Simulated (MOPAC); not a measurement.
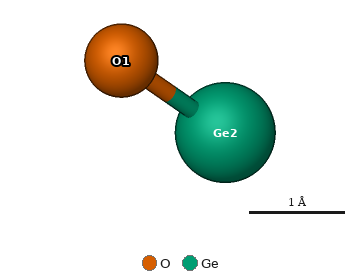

**Figure 1.** The structure (ball-and-stick view, seen at an oblique angle; atoms are numbered from 1 in the order of the input). Sticks mark near contacts.

## Run report: GeO, energy and gradient calculation

- system: GeO, SMILES [O]=[Ge]
- method: MNDO, closed shell (MOPAC 23.2.5)

The geometry comes from this level: PBE0-D4/def2-TZVP.

What the program printed:
```
MOPAC v23.2.5
MNDO CALCULATION RESULTS

 *  MNDO       - The MNDO Hamiltonian to be used
 *  SINGLET    - SPIN STATE DEFINED AS A SINGLET
 *  1SCF       - DO 1 SCF AND THEN STOP
 *  THREADS=1  - MULTI-THREADING NOT USED
 *  SHIFT      - A DAMPING FACTOR OF    0.00 DEFINED
 *  ITRY=      - DO A MAXIMUM OF   200 ITERATIONS FOR SCF
 *  AUX        - OUTPUT AUXILIARY INFORMATION
 *  GRADIENTS  - ALL GRADIENTS TO BE PRINTED
 *  DISP       - PRINT DISPERSION AND HYDROGEN BOND ENERGIES
 *  PL         - MONITOR CONVERGENCE IN DENSITY MATRIX
MNDO SINGLET SHIFT=0 1SCF DISP GRADIENTS ITRY=200 PL AUX(PRECISION=9) THREADS=1
 job GeO

  ATOM    CHEMICAL      BOND LENGTH      BOND ANGLE     TWIST ANGLE
 NUMBER    SYMBOL       (ANGSTROMS)      (DEGREES)       (DEGREES)
   (I)                     NA:I           NB:NA:I       NC:NB:NA:I       NA    NB    NC
     1       O          0.00000000       0.0000000       0.0000000        0     0     0
     2      Ge          1.62257000  *    0.0000000       0.0000000        1     0     0

          CARTESIAN COORDINATES

    NO.       ATOM           X           Y           Z

     1         O          0.0000      0.0000      0.0000
     2        Ge          1.6226      0.0000      0.0000

           Empirical Formula: O Ge  =     2 atoms

      MOLECULAR POINT GROUP   :   C*v

 SINGLET STATE CALCULATION

      RHF CALCULATION, NO. OF DOUBLY OCCUPIED LEVELS = 5

 ITERATION   1 PLS= 0.100E+01 0.000E+00 ENERGY     1029.334221 DELTAE  929.3342214
 ITERATION   2 PLS= 0.140E+01 0.000E+00 ENERGY       54.664379 DELTAE -974.6698421
 ITERATION   3 PLS= 0.249E+00 0.000E+00 ENERGY        2.549297 DELTAE  -52.1150822
 ITERATION   4 PLS= 0.133E-01 0.000E+00 ENERGY        2.476799 DELTAE   -0.0724983
 ITERATION   5 PLS= 0.208E-02 0.000E+00 ENERGY        2.475345 DELTAE   -0.0014533
 ITERATION   6 PLS= 0.136E-02 0.000E+00 ENERGY        2.474474 DELTAE   -0.0008713
 ITERATION   7 PLS= 0.643E-03 0.000E+00 ENERGY        2.473916 DELTAE   -0.0005585
 ITERATION   8 PLS= 0.450E-04 0.000E+00 ENERGY        2.474188 DELTAE    0.0002728

 -------------------------------------------------------------------------------
 MNDO SINGLET SHIFT=0 1SCF DISP GRADIENTS ITRY=200 PL AUX(PRECISION=9) THREADS=1
 job GeO

     1SCF WAS SPECIFIED, SO BFGS WAS NOT USED
     SCF FIELD WAS ACHIEVED

                              MNDO CALCULATION

          FINAL HEAT OF FORMATION =          2.47419 KCAL/MOL =      10.35200 KJ/MOL

          TOTAL ENERGY            =      -9235.14912 KCAL/MOL = ELECTRONIC ENERGY + CORE-CORE REPULSION
          ENERGY OF ATOMS         =       9237.62331 KCAL/MOL
                              SUM =          2.47419 KCAL/MOL
          DISPERSION ENERGY       =          0.00000 KCAL/MOL
                              SUM =          2.47419 KCAL/MOL = FINAL HEAT OF FORMATION

          TOTAL ENERGY            =       -400.47397 EV
          ELECTRONIC ENERGY       =       -579.55994 EV
          CORE-CORE REPULSION     =        179.08597 EV
          COSMO AREA              =         81.74 SQUARE ANGSTROMS
          COSMO VOLUME            =         68.22 CUBIC ANGSTROMS

          GRADIENT NORM           =         61.10705          =       43.20921 PER ATOM
          IONIZATION POTENTIAL    =          9.357615 EV
          HOMO LUMO ENERGIES (EV) =         -9.358  1.109
          NO. OF FILLED LEVELS    =          5
          MOLECULAR WEIGHT        =         88.5894         POINT GROUP:  C*v

          MOLECULAR DIMENSIONS (Angstroms)

            Atom       Atom       Distance
           Ge     2    O     1     1.62257
           Ge     2    O     1     0.00000
            O     1   Ge     2     0.00000

          SCF CALCULATIONS        =          1

          WALL-CLOCK TIME         =      0.008 SECONDS
          COMPUTATION TIME        =      0.009 SECONDS

       FINAL  POINT  AND  DERIVATIVES

   PARAMETER     ATOM    TYPE            VALUE        GRADIENT
      1          2 Ge    BOND            1.622570     61.107049  KCAL/ANGSTROM

  ATOM    CHEMICAL      BOND LENGTH      BOND ANGLE     TWIST ANGLE
 NUMBER    SYMBOL       (ANGSTROMS)      (DEGREES)       (DEGREES)
   (I)                     NA:I           NB:NA:I       NC:NB:NA:I       NA    NB    NC
     1       O          0.00000000       0.0000000       0.0000000        0     0     0
     2      Ge          1.62257000  *    0.0000000       0.0000000        1     0     0

                             CARTESIAN COORDINATES

   1    O        0.000000000     0.000000000     0.000000000
   2   Ge        1.622570000     0.000000000     0.000000000

           Empirical Formula: O Ge  =     2 atoms

      MOLECULAR POINT GROUP   :   C*v

                  EIGENVALUES
 -34.84228 -11.75025 -10.40872 -10.40872  -9.35761   1.10902   1.10902   5.44860

              NET ATOMIC CHARGES AND DIPOLE CONTRIBUTIONS

  ATOM NO.   TYPE          CHARGE      No. of ELECS.   s-Pop       p-Pop
    1          O          -0.804122        6.8041     1.90820     4.89592
    2         Ge           0.804122        3.1959     1.82545     1.37042
 DIPOLE           X         Y         Z       TOTAL
 POINT-CHG.     6.267     0.000     0.000     6.267
 HYBRID        -2.482     0.000     0.000     2.482
 SUM            3.785     0.000     0.000     3.785

          ATOMIC ORBITAL ELECTRON POPULATIONS

     Atom    s        px        py        pz
    1  O   1.90820   1.55710   1.66941   1.66941
    2 Ge   1.82545   0.70925   0.33059   0.33059

 *                    *
 * JOB ENDED NORMALLY *
 *                    *

 TOTAL JOB TIME:             0.01 SECONDS

 == MOPAC DONE ==
```

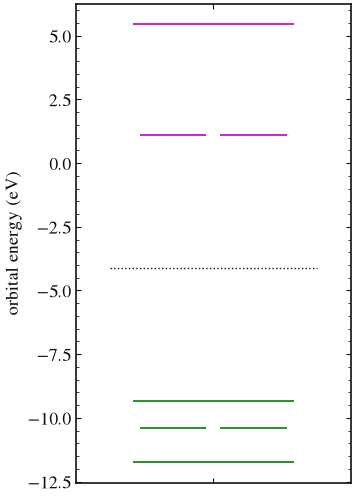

**Figure 2.** Orbital energies near the frontier; the dotted line parts filled from empty levels, and levels within 0.02 eV of each other stand side by side. Highest filled −9.36 eV, lowest empty 1.11 eV, 10.47 eV apart.

This output came from the following input.

Input file (calc.mop):
```
MNDO SINGLET SHIFT=0 1SCF DISP GRADIENTS ITRY=200 PL AUX(PRECISION=9) THREADS=1
job GeO

O     0.000000  0    0.000000  0    0.000000  0   0   0   0
Ge    1.622570  1    0.000000  0    0.000000  0   1   0   0
```

Command:
```bash
mopac calc.mop
```

Key numbers:

```tsv
quantity	value
outcome	converged
total energy	−14.717147 hartree
dispersion energy	0.000000 hartree
heat of formation	2.47 kcal/mol
basis functions	8
HOMO	−9.36 eV
LUMO	1.11 eV
dipole moment	3.79 D
hardware	1 thread of Arm Neoverse N1, 54 GiB of memory available, shared host
peak memory	0.11 GiB
```

Remarks:

MOPAC's energies along a path are heats of formation.
